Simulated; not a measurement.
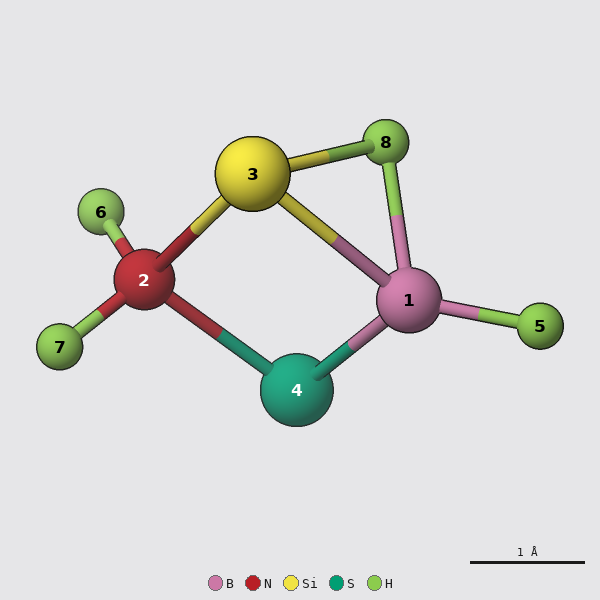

The atoms are numbered. The computed structure is the end point of a PBE0-D4/def2-TZVP optimisation. No frequency run is at hand to confirm it as a minimum.

What are the angles B1–Si3–N2, B1–Si3–H8, B1–S4–N2, B1–H8–Si3, N2–Si3–H8, Si3–B1–H5, Si3–B1–H8, Si3–N2–S4, Si3–N2–H7, S4–N2–H6, S4–N2–H7, H5–B1–H8?

| angle | degrees |
| --- | --- |
| B1–Si3–N2 | 76.0 |
| B1–Si3–H8 | 46.5 |
| B1–S4–N2 | 85.9 |
| B1–H8–Si3 | 77.7 |
| N2–Si3–H8 | 83.8 |
| Si3–B1–H5 | 138.7 |
| Si3–B1–H8 | 55.8 |
| Si3–N2–S4 | 98.6 |
| Si3–N2–H7 | 110.8 |
| S4–N2–H6 | 112.1 |
| S4–N2–H7 | 110.5 |
| H5–B1–H8 | 110.6 |

Cost: the PBE0-D4/def2-TZVP run behind this (8 atoms in its input) took 50 s on 2 threads of Intel Xeon Platinum 8259CL. The host was shared, so the time is rough. The program was a development build.
